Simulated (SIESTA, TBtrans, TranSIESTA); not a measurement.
# Green-function transport: Sb chain with a C atom bridging one bond, part 3 of 4

How does Sb chain with a C atom bridging one bond carry current as the voltage rises? The current runs along the third cell vector; the first and last atoms are layers of the leads.

SIESTA 5.4.2, TranSIESTA 5.4.2 and TBtrans 5.4.2; PBEsol, numerical atomic orbitals (SZP), PseudoDojo norm-conserving files converted to PSML; Green functions with half-infinite leads (the session's first sound run).

So far, transmission at the Fermi level: step 4 (T(E) at 0 V, case first run) 1.78; step 6 (bias 0.1 V) 1.78. Also open channels of the lead: step 4 3.00.

## (7) Self-consistent junction under bias, bias 0.2 V

This step: PBEsol, numerical atomic orbitals (SZP), PseudoDojo norm-conserving files converted to PSML; open system by non-equilibrium Green functions (TranSIESTA 5.4.2).

The bias moves on to 0.2 V from the last converged density.

The input, DEV.fdf:

```
SystemLabel DEV
NumberOfAtoms 11
NumberOfSpecies 2
%block ChemicalSpeciesLabel
  1 51 Sb
  2 6 C
%endblock ChemicalSpeciesLabel
LatticeConstant 1.0 Ang
%block LatticeVectors
  9.000000 0.000000 0.000000
  0.000000 9.000000 0.000000
  0.000000 0.000000 27.700000
%endblock LatticeVectors
AtomicCoordinatesFormat Ang
%block AtomicCoordinatesAndAtomicSpecies
  4.500000 4.500000 1.375000 1
  4.500000 4.500000 4.125000 1
  4.500000 4.500000 6.875000 1
  4.500000 4.500000 9.625000 1
  4.500000 4.500000 12.375000 1
  5.805862 4.500000 13.850000 2
  4.500000 4.500000 15.325000 1
  4.500000 4.500000 18.075000 1
  4.500000 4.500000 20.825000 1
  4.500000 4.500000 23.575000 1
  4.500000 4.500000 26.325000 1
%endblock AtomicCoordinatesAndAtomicSpecies
XC.Functional GGA
XC.Authors PBEsol
PAO.BasisSize SZP
PAO.EnergyShift 0.01 Ry
PAO.SplitNorm 0.15
Mesh.Cutoff 250 Ry
ElectronicTemperature 300 K
Spin non-polarized
MaxSCFIterations 120
SCF.MustConverge true
SCF.DM.Tolerance 0.002
SCF.H.Tolerance 0.03 eV
TS.SCF.DM.Tolerance 0.0001
TS.SCF.H.Tolerance 3.675e-04 Ry
SCF.Mixer.Method Pulay
SCF.Mixer.Weight 0.1
SCF.Mixer.History 4
WriteMullikenPop 1
%block kgrid.MonkhorstPack
  1 0 0 0.0
  0 1 0 0.0
  0 0 6 0.0
%endblock kgrid.MonkhorstPack
%block TS.Elecs
  Left
  Right
%endblock TS.Elecs
%block TS.Elec.Left
  HS ELEC.TSHS
  DM-init bulk
  chemical-potential Left
  semi-inf-direction -A3
  electrode-position 1
  bulk true
  Eta 0.0001 eV
  Out-of-core true
  tbt.Out-of-core false
%endblock TS.Elec.Left
%block TS.Elec.Right
  HS ELEC.TSHS
  DM-init bulk
  chemical-potential Right
  semi-inf-direction +A3
  electrode-position end -1
  bulk true
  Eta 0.0001 eV
  Out-of-core true
  tbt.Out-of-core false
%endblock TS.Elec.Right
%block TS.ChemPots
  Left
  Right
%endblock TS.ChemPots
%block TS.ChemPot.Left
  mu V/2
  contour.eq
    begin
      C-Left
      T-Left
    end
%endblock TS.ChemPot.Left
%block TS.Contour.C-Left
  part circle
  from -50.0 eV + V/2 to -10 kT + V/2
  points 25
  method g-legendre
%endblock TS.Contour.C-Left
%block TS.Contour.T-Left
  part tail
  from prev to inf
  points 10
  method g-fermi
%endblock TS.Contour.T-Left
%block TS.ChemPot.Right
  mu -V/2
  contour.eq
    begin
      C-Right
      T-Right
    end
%endblock TS.ChemPot.Right
%block TS.Contour.C-Right
  part circle
  from -50.0 eV - V/2 to -10 kT - V/2
  points 25
  method g-legendre
%endblock TS.Contour.C-Right
%block TS.Contour.T-Right
  part tail
  from prev to inf
  points 10
  method g-fermi
%endblock TS.Contour.T-Right
TS.Elecs.Neglect.Principal true
TS.Contours.Eq.Pole 2.5 eV
%block TS.Contours.nEq
  neq
%endblock TS.Contours.nEq
%block TS.Contour.nEq.neq
  part line
  from -|V|/2 - 5 kT to |V|/2 + 5 kT
  delta 0.02 eV
  method mid-rule
%endblock TS.Contour.nEq.neq
SaveElectrostaticPotential true
DM.UseSaveDM true
SolutionMethod transiesta
TS.Voltage 0.2 eV
TS.SCF.dQ.Converge false
TS.Contours.nEq.Eta 0.005 eV
```

On the command line:

```console
$ OMP_NUM_THREADS=1 mpirun -n 2 siesta DEV.fdf > main.scf0.2.out
```

Output:

```text
[...]
initatomlists: Number of atoms, orbitals, and projectors:     11   149   188
siesta: k-grid: Number of k-points = 4
ts: Voltage                                         =    0.2000 Volts
Attempting to read DM, EDM from TSDE file... Succeeded...
InitMesh: MESH = 90 x 90 x 270 = 2187000
[...]
iscf     Eharris(eV)        E_KS(eV)     FreeEng(eV)     dDmax    Ef(eV) dHmax(eV)
[...]
ts-scf:    5   -30381.130125   -30381.138832   -30381.138832  0.001056 -4.561905  0.007651
ts-q:    63.129    44.132     0.869    44.132     0.867 -0.272E-02
[...]
ts-q:    63.129    44.132     0.869    44.132     0.868 -0.269E-02
ts-scf:    8   -30381.139558   -30381.139565   -30381.139565  0.000050 -4.561905  0.000836
[...]
SCF Convergence by DM+H criterion
max |DM_out - DM_in|         :     0.0000497454
max |H_out - H_in|      (eV) :     0.0008358600
     Q(TS) - Q(dev)          :    -0.0026943416
SCF cycle converged after 8 iterations
Total charge                  [Q]  :    153.99731
Excess charge                [dQ]  : -2.69434E-03
siesta:         Total =  -24832.353286
siesta:         Fermi =      -4.561905
dhscf: Vacuum level (max, mean) =    0.152928    0.017034 eV
Job completed
```

Elapsed: 12 s, on 2 MPI ranks of Arm Neoverse V2, shared host; peak memory 0.62 GiB.

Electrostatic, mean over the points within 1.5 Å of the atoms' projections. The potential energy less that at 0 V, bias 0.2 V by z:

```csv
z (Å),"potential energy less that at 0 V, bias 0.2 V (eV)"
0.0,0.1000
2.5,0.0878
5.0,0.0775
7.5,0.0810
10.0,0.0341
12.5,0.0242
15.0,-0.0236
17.5,-0.0407
20.0,-0.0835
22.5,-0.0788
25.0,-0.0878
27.5,-0.0998
```

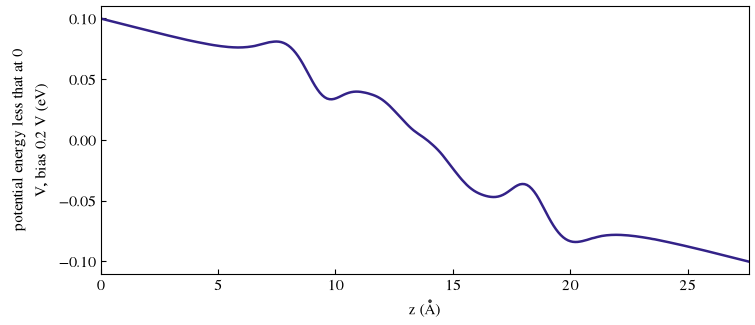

Potential energy less that at 0 V, bias 0.2 V, plotted against z.

The open region is not held to a fixed charge; it ends 0.0027 electron under neutrality, which is small. Over a third of the bias falls in the electrode layers or within 2 Å of them; a longer scattering region was not tried.

## (8) Transmission and current under bias, bias 0.2 V

This step: PBEsol, numerical atomic orbitals (SZP), PseudoDojo norm-conserving files converted to PSML; open system by non-equilibrium Green functions (TBtrans 5.4.2).

The input, TBT.fdf:

```
TS.Voltage 0.2 eV
%block TBT.k
  1 0 0 0.0
  0 1 0 0.0
  0 0 1 0.0
%endblock TBT.k
%block TBT.Contour.line
  from -2.0125 eV to 2.0125 eV
  delta 0.025 eV
  method mid-rule
%endblock TBT.Contour.line
TBT.T.Bulk true
TBT.DOS.Gf true
TBT.T.Eig 3
TBT.Elecs.Eta 0.0001 eV
TBT.DOS.A true
TBT.Current.Orb true
%include DEV.fdf
```

On the command line:

```console
$ OMP_NUM_THREADS=1 mpirun -n 2 tbtrans TBT.fdf > main.tbt0.2.out
```

Output:

```text
[set-up: chosen lines alone; mixer, timer, moment and ruler lines and repeats of a warning are left out throughout]
                           *  WELCOME TO TBtrans  *
reinit: Reading from file TBT.fdf
reinit: System Label: DEV
tbt: Number of transport k-points = 1
tbt: Electronic temperature (reference)             =  300.0000 K
tbt: Voltage                                        =    0.2000 Volts
tbt:           >> Electrodes <<
tbt: >> Left
tbt:   Chemical shift                               =    0.100000 eV
tbt:   Electronic temperature                       =  300.000000 K
[...]
tbt:   Chemical shift                               =   -0.100000 eV
tbt:   Electronic temperature                       =  300.000000 K
tbt:   Electrode self-energy imaginary Eta          =  0.1000E-03 eV
ts:              >> TBtrans contour <<
 Left principal cell is perfect!
 Right principal cell is perfect!
Region (5): [A]-device
  [ 4 -- 8 ]
  [ 1 -- 3 ]
  [ 4 -- 5 ]
  [ 9 -- 11 ]
  [ 7 -- 8 ]
Region (3): [TRI] device region
tbt: [memory] sum of electrode and sparse: 488.207 kB
tbt: Estimated file size of DEV.TBT.nc: 2.335 MB
[...]
Currents (ensure entire Fermi function window):
Left -> Right, V [V] / I [A]: 0.200000     V / 0.137634E-04 A
Left -> Right, V [V] / P [W]: 0.200000     V / -.139331E-05 W
```

Wall time 1.5 s (2 MPI ranks); peak memory 0.19 GiB.

One spin; bias 0.2 V. The transmission by energy, zero at the mean Fermi level:

```csv
energy (eV),transmission
-2.0000,0.213
-1.7500,0.424
-1.5000,0.861
-1.2500,1.47
-1.0000,1.74
-0.7500,1.87
-0.5000,1.91
-0.2500,1.87
0.0000,1.78
0.2500,1.70
0.5000,1.70
0.7500,1.76
1.0000,1.83
1.2500,1.88
1.5000,1.92
1.5500,1.92
1.7500,1.86
2.0000,0.975
```

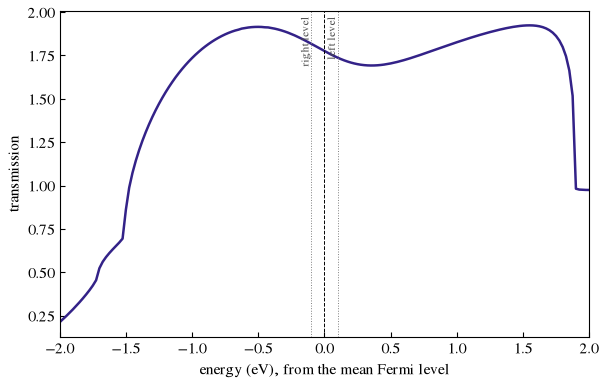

Transmission against energy.

The current is 27.5 μA for both spins, so I/V is 1.78 G0. TBtrans prints one spin, half of that.

## (9) The open system under bias, bias 0.4 V

This step: PBEsol, numerical atomic orbitals (SZP), PseudoDojo norm-conserving files converted to PSML; open system by non-equilibrium Green functions (TranSIESTA 5.4.2).

The bias moves on to 0.4 V from the last converged density.

DEV.fdf: that of step 7 with these lines changed.

```diff
@@ -134,3 +134,3 @@
 SolutionMethod transiesta
-TS.Voltage 0.2 eV
+TS.Voltage 0.4 eV
 TS.SCF.dQ.Converge false
```

On the command line:

```console
$ OMP_NUM_THREADS=1 mpirun -n 2 siesta DEV.fdf > main.scf0.4.out
```

Output:

```text
[...]
initatomlists: Number of atoms, orbitals, and projectors:     11   149   188
siesta: k-grid: Number of k-points = 4
ts: Voltage                                         =    0.4000 Volts
Attempting to read DM, EDM from TSDE file... Succeeded...
InitMesh: MESH = 90 x 90 x 270 = 2187000
[...]
iscf     Eharris(eV)        E_KS(eV)     FreeEng(eV)     dDmax    Ef(eV) dHmax(eV)
[...]
ts-scf:    8   -30381.074481   -30381.075202   -30381.075202  0.000173 -4.561905  0.002831
ts-q:    63.131    44.132     0.868    44.132     0.866 -0.332E-02
[...]
ts-q:    63.131    44.132     0.868    44.132     0.866 -0.339E-02
ts-scf:   11   -30381.076631   -30381.076616   -30381.076616  0.000039 -4.561905  0.000463
[...]
SCF Convergence by DM+H criterion
max |DM_out - DM_in|         :     0.0000386628
max |H_out - H_in|      (eV) :     0.0004628707
     Q(TS) - Q(dev)          :    -0.0033875787
SCF cycle converged after 11 iterations
Total charge                  [Q]  :    153.99661
Excess charge                [dQ]  : -3.38758E-03
siesta:         Total =  -24832.290336
siesta:         Fermi =      -4.561905
dhscf: Vacuum level (max, mean) =    0.252931    0.016277 eV
Job completed
```

The job ended after 15 s (2 MPI ranks; peak memory 0.62 GiB).

Electrostatic, mean over the points within 1.5 Å of the atoms' projections. Table of potential energy less that at 0 V, bias 0.4 V by z:

```csv
z (Å),"potential energy less that at 0 V, bias 0.4 V (eV)"
0,0.200
2,0.180
4,0.162
6,0.152
8,0.154
10,0.0683
12,0.0642
14,0.00206
16,-0.0880
18,-0.0750
20,-0.167
22,-0.157
24,-0.167
26,-0.185
```

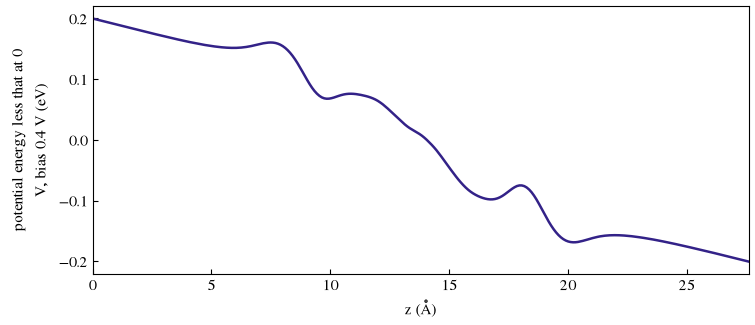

Potential energy less that at 0 V, bias 0.4 V against z.

The open region is not held to a fixed charge; it ends 0.0034 electron under neutrality, which is small. Over a third of the bias falls in the electrode layers or within 2 Å of them; a longer scattering region was not tried.

## (10) Transmission and current under bias, bias 0.4 V

This step: PBEsol, numerical atomic orbitals (SZP), PseudoDojo norm-conserving files converted to PSML; open system by non-equilibrium Green functions (TBtrans 5.4.2).

TBT.fdf: that of step 8 with these lines changed.

```diff
@@ -1,2 +1,2 @@
-TS.Voltage 0.2 eV
+TS.Voltage 0.4 eV
 %block TBT.k
```

On the command line:

```console
$ OMP_NUM_THREADS=1 mpirun -n 2 tbtrans TBT.fdf > main.tbt0.4.out
```

Output:

```text
[set-up: chosen lines alone; mixer, timer, moment and ruler lines and repeats of a warning are left out throughout]
                           *  WELCOME TO TBtrans  *
reinit: Reading from file TBT.fdf
reinit: System Label: DEV
tbt: Number of transport k-points = 1
tbt: Electronic temperature (reference)             =  300.0000 K
tbt: Voltage                                        =    0.4000 Volts
tbt:           >> Electrodes <<
tbt: >> Left
tbt:   Chemical shift                               =    0.200000 eV
tbt:   Electronic temperature                       =  300.000000 K
[...]
tbt:   Chemical shift                               =   -0.200000 eV
tbt:   Electronic temperature                       =  300.000000 K
tbt:   Electrode self-energy imaginary Eta          =  0.1000E-03 eV
ts:              >> TBtrans contour <<
 Left principal cell is perfect!
 Right principal cell is perfect!
Region (5): [A]-device
  [ 4 -- 8 ]
  [ 1 -- 3 ]
  [ 4 -- 5 ]
  [ 9 -- 11 ]
  [ 7 -- 8 ]
Region (3): [TRI] device region
tbt: [memory] sum of electrode and sparse: 488.207 kB
tbt: Estimated file size of DEV.TBT.nc: 2.335 MB
[...]
Currents (ensure entire Fermi function window):
Left -> Right, V [V] / I [A]: 0.400000     V / 0.274922E-04 A
Left -> Right, V [V] / P [W]: 0.400000     V / -.559199E-05 W
```

Elapsed: 1.6 s, on 2 MPI ranks; peak memory 0.19 GiB.

One spin; bias 0.4 V. Table of transmission by energy, zero at the mean Fermi level:

```csv
energy (eV),transmission
-2.000,0.216
-1.800,0.437
-1.600,0.624
-1.400,1.01
-1.200,1.59
-1.000,1.76
-0.800,1.87
-0.600,1.91
-0.525,1.92
-0.400,1.91
-0.200,1.86
0.000,1.77
0.200,1.70
0.400,1.69
0.600,1.72
0.800,1.77
1.000,1.82
1.200,1.87
1.400,1.90
1.475,1.91
1.600,1.89
1.800,0.977
2.000,0.965
```

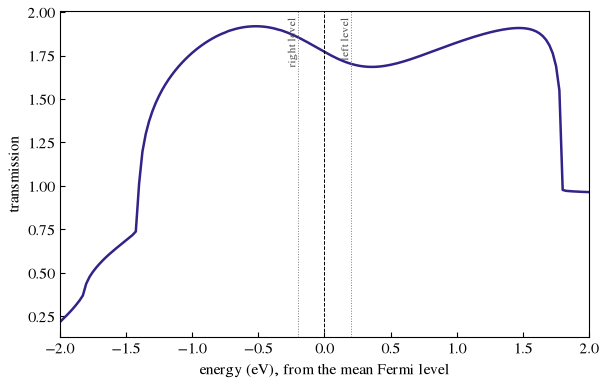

Transmission, plotted against energy.

The current is 55.0 μA for both spins, so I/V is 1.77 G0. TBtrans prints one spin, half of that. By hand: Landauer's sum over the window from -0.2 to 0.2 eV: T at five even points is 1.86, 1.81, 1.77, 1.73, 1.70, Simpson's rule gives a mean of 1.77, and I ≈ 77.48 µS × 1.77 × 0.4 V = 55.0 μA, with sharp Fermi edges.

## (11) Self-consistent junction under bias, bias 0.7 V

This step: PBEsol, numerical atomic orbitals (SZP), PseudoDojo norm-conserving files converted to PSML; open system by non-equilibrium Green functions (TranSIESTA 5.4.2).

The bias moves on to 0.7 V from the last converged density.

DEV.fdf: that of step 9 with these lines changed.

```diff
@@ -134,3 +134,3 @@
 SolutionMethod transiesta
-TS.Voltage 0.4 eV
+TS.Voltage 0.7 eV
 TS.SCF.dQ.Converge false
```

On the command line:

```console
$ OMP_NUM_THREADS=1 mpirun -n 2 siesta DEV.fdf > main.scf0.7.out
```

Output:

```text
[...]
initatomlists: Number of atoms, orbitals, and projectors:     11   149   188
siesta: k-grid: Number of k-points = 4
ts: Voltage                                         =    0.7000 Volts
Attempting to read DM, EDM from TSDE file... Succeeded...
InitMesh: MESH = 90 x 90 x 270 = 2187000
[...]
iscf     Eharris(eV)        E_KS(eV)     FreeEng(eV)     dDmax    Ef(eV) dHmax(eV)
[...]
ts-scf:    7   -30380.907538   -30380.901891   -30380.901891  0.001211 -4.561905  0.004026
ts-q:    63.135    44.132     0.865    44.132     0.863 -0.578E-02
[...]
ts-q:    63.135    44.132     0.865    44.132     0.863 -0.575E-02
ts-scf:   10   -30380.905714   -30380.904496   -30380.904496  0.000091 -4.561905  0.000947
[...]
SCF Convergence by DM+H criterion
max |DM_out - DM_in|         :     0.0000912068
max |H_out - H_in|      (eV) :     0.0009466445
     Q(TS) - Q(dev)          :    -0.0057525535
SCF cycle converged after 10 iterations
Total charge                  [Q]  :    153.99425
Excess charge                [dQ]  : -5.75255E-03
siesta:         Total =  -24832.118216
siesta:         Fermi =      -4.561905
dhscf: Vacuum level (max, mean) =    0.402940    0.013901 eV
Job completed
```

Wall time 14 s (2 MPI ranks); peak memory 0.65 GiB.

Electrostatic, mean over the points within 1.5 Å of the atoms' projections. Potential energy less that at 0 V, bias 0.7 V against z:

```csv
z (Å),"potential energy less that at 0 V, bias 0.7 V (eV)"
0,0.350
2,0.315
4,0.282
6,0.261
8,0.264
10,0.122
12,0.107
14,0.0148
16,-0.161
18,-0.142
20,-0.296
22,-0.277
24,-0.294
26,-0.324
```

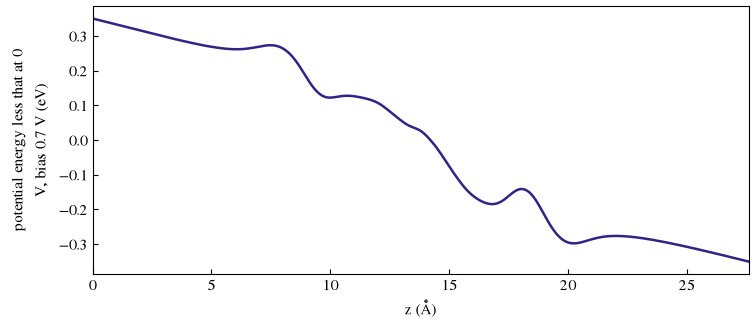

Potential energy less that at 0 V, bias 0.7 V against z.

The open region is not held to a fixed charge; it ends 0.0057 electron under neutrality, which is small. Over a third of the bias falls in the electrode layers or within 2 Å of them; a longer scattering region was not tried.

## (12) Comparing the runs

The series side by side:

```csv
bias (V),excess charge of the open region (e)
0.1,-0.00261
0.2,-0.00269
0.4,-0.00339
0.7,-0.00575
```

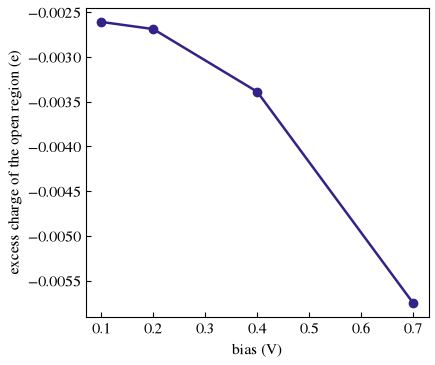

The series as plots.

The runs together. Table of potential energy less that at 0 V by z:

```csv
z (Å),0.1 (eV),0.2 (eV),0.4 (eV),0.7 (eV)
0.0,0.0500,0.1000,0.200,0.350
2.5,0.0438,0.0878,0.176,0.307
5.0,0.0386,0.0775,0.155,0.268
7.5,0.0403,0.0810,0.160,0.273
10.0,0.0167,0.0341,0.0683,0.122
12.5,0.0112,0.0242,0.0485,0.0821
15.0,-0.0128,-0.0236,-0.0454,-0.0761
17.5,-0.0206,-0.0407,-0.0849,-0.162
20.0,-0.0422,-0.0835,-0.167,-0.296
22.5,-0.0395,-0.0788,-0.158,-0.278
25.0,-0.0439,-0.0878,-0.176,-0.308
27.5,-0.0499,-0.0998,-0.200,-0.349
```

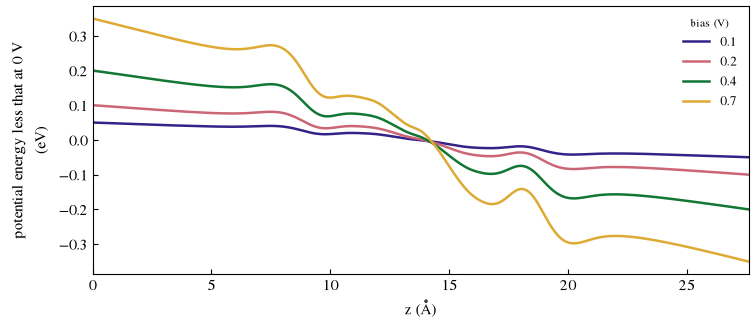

Potential energy less that at 0 V against z.

## (13) Transmission and current under bias, bias 0.7 V

This step: PBEsol, numerical atomic orbitals (SZP), PseudoDojo norm-conserving files converted to PSML; open system by non-equilibrium Green functions (TBtrans 5.4.2).

TBT.fdf: that of step 10 with these lines changed.

```diff
@@ -1,2 +1,2 @@
-TS.Voltage 0.4 eV
+TS.Voltage 0.7 eV
 %block TBT.k
```

On the command line:

```console
$ OMP_NUM_THREADS=1 mpirun -n 2 tbtrans TBT.fdf > main.tbt0.7.out
```

Output:

```text
[set-up: chosen lines alone; mixer, timer, moment and ruler lines and repeats of a warning are left out throughout]
                           *  WELCOME TO TBtrans  *
reinit: Reading from file TBT.fdf
reinit: System Label: DEV
tbt: Number of transport k-points = 1
tbt: Electronic temperature (reference)             =  300.0000 K
tbt: Voltage                                        =    0.7000 Volts
tbt:           >> Electrodes <<
tbt: >> Left
tbt:   Chemical shift                               =    0.350000 eV
tbt:   Electronic temperature                       =  300.000000 K
[...]
tbt:   Chemical shift                               =   -0.350000 eV
tbt:   Electronic temperature                       =  300.000000 K
tbt:   Electrode self-energy imaginary Eta          =  0.1000E-03 eV
ts:              >> TBtrans contour <<
 Left principal cell is perfect!
 Right principal cell is perfect!
Region (5): [A]-device
  [ 4 -- 8 ]
  [ 1 -- 3 ]
  [ 4 -- 5 ]
  [ 9 -- 11 ]
  [ 7 -- 8 ]
Region (3): [TRI] device region
tbt: [memory] sum of electrode and sparse: 488.207 kB
tbt: Estimated file size of DEV.TBT.nc: 2.335 MB
[...]
Currents (ensure entire Fermi function window):
Left -> Right, V [V] / I [A]: 0.700000     V / 0.479293E-04 A
Left -> Right, V [V] / P [W]: 0.700000     V / -.172072E-04 W
```

It took 1.6 s on 2 MPI ranks; peak memory 0.19 GiB.

One spin; bias 0.7 V. Table of transmission by energy, zero at the mean Fermi level:

```csv
energy (eV),transmission
-2.0000,0.233
-1.7500,0.524
-1.5000,0.674
-1.2500,1.46
-1.0000,1.85
-0.7500,1.91
-0.5750,1.93
-0.5000,1.93
-0.2500,1.87
0.0000,1.76
0.2500,1.67
0.5000,1.68
0.7500,1.74
1.0000,1.82
1.2500,1.88
1.3250,1.88
1.5000,1.84
1.7500,0.965
2.0000,0.955
```

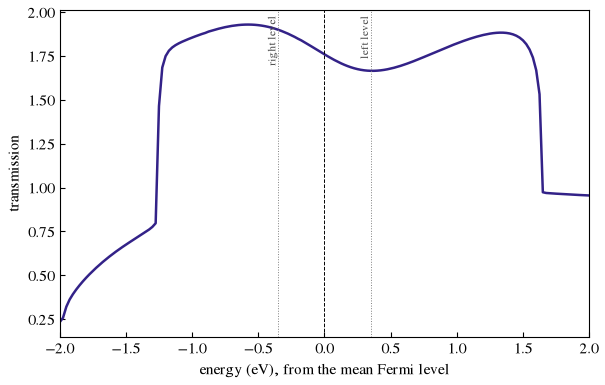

Transmission against energy.

The current is 95.9 μA for both spins, so I/V is 1.77 G0. TBtrans prints one spin, half of that.

## (14) Comparing the runs

Results by setting:

```csv
bias (V),"current (A, both spins)"
0.1,1.38e-5
0.2,2.75e-5
0.4,5.50e-5
0.7,9.59e-5
```

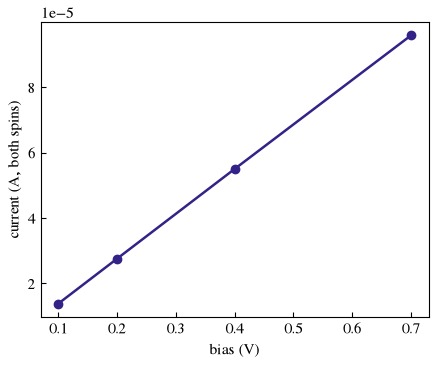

The series as plots.

The runs together. The transmission by energy, zero at the mean Fermi level:

```csv
energy (eV),0.1,0.2,0.4,0.7
-2.000,0.212,0.213,0.216,0.233
-1.500,0.977,0.861,0.686,0.674
-1.000,1.73,1.74,1.76,1.85
-0.575,1.91,1.91,1.92,1.93
-0.500,1.91,1.91,1.92,1.93
0.000,1.78,1.78,1.77,1.76
0.500,1.71,1.70,1.70,1.68
1.000,1.83,1.83,1.82,1.82
1.500,1.92,1.92,1.91,1.84
1.575,1.93,1.92,1.90,1.74
2.000,0.982,0.975,0.965,0.955
```

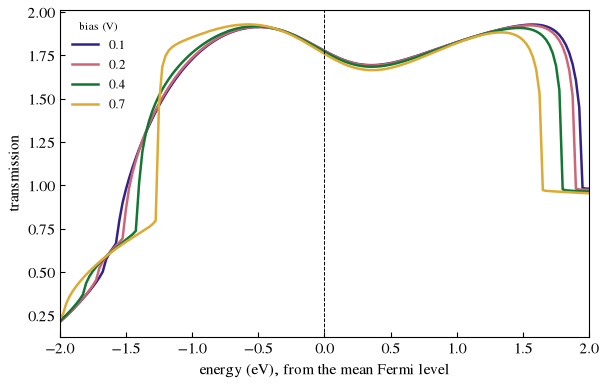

Transmission, plotted against energy.

## (15) Current against voltage, case first run

This step: PBEsol, numerical atomic orbitals (SZP), PseudoDojo norm-conserving files converted to PSML; open system by non-equilibrium Green functions (SIESTA post-processed).

The currents of all voltages are gathered, beside the estimate that a fixed zero-bias T(E) would give.

The current through one cell, both spins by bias:

```csv
bias (V),self-consistent (μA),from the zero-bias transmission (μA)
0.000,0,0
0.100,13.8,13.8
0.200,27.5,27.5
0.400,55.0,55.2
0.700,95.9,96.8
```

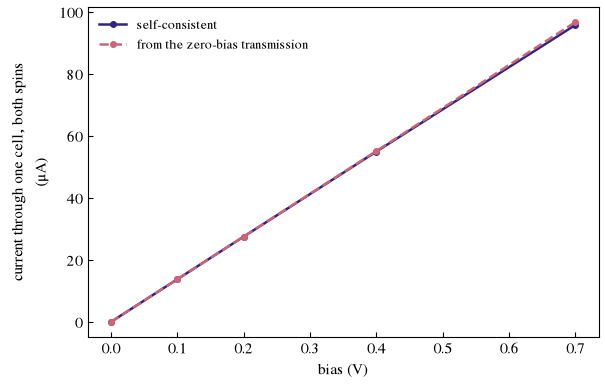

Current through one cell, both spins against bias.

(Continued in part 4 of 4.)

[Logs are printed without paths, hosts, clocks, repeated set-up lines and the standing remarks that a program may print on its own settings, such as how far it seeks lower states.]

[Hosts, paths, dates, database ids (printed as entryN), source tags and the programs' standing remarks are cut or masked in the printed files.]

[The hand estimate by Mott's formula is printed only where it lies within 25 % of the full integral.]
